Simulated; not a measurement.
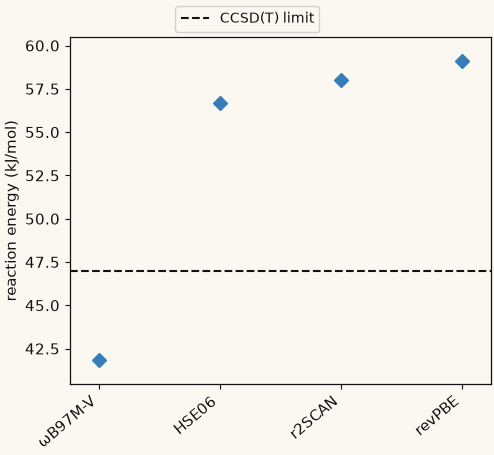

Electronic reaction energy of CH₆BPSi (PB1C[SiH2]1) + SiNH₅ (N[SiH3]) → SiPNH₆ ([SiH3]NP) + CH₅BSi (B1C[SiH2]1) (SMILES in brackets) at several levels (functionals in def2-TZVPP unless a basis is named), isolated molecules at PBE0-D4 triple-zeta geometries, minima by their frequencies, no zero-point or thermal terms. The line is frozen-core CCSD(T) at the basis limit (MP2 extrapolated from triple and quadruple zeta, plus CCSD(T) less MP2 in a smaller set). No dispersion term is added to HSE06, r2SCAN and revPBE.

Question: Which level comes closest to the line (CCSD(T) limit), and which misses most?

Answer: Closest ωB97M-V (41.8 kJ/mol), against 47.0 kJ/mol; farthest revPBE (59.1 kJ/mol).

Question: Give the values.

Answer:
```
        level  kJ/mol  less CCSD(T) limit
      ωB97M-V    41.8                −5.1
        HSE06    56.7                 9.7
       r2SCAN    58.0                11.1
       revPBE    59.1                12.1
CCSD(T) limit    47.0                 0.0
```
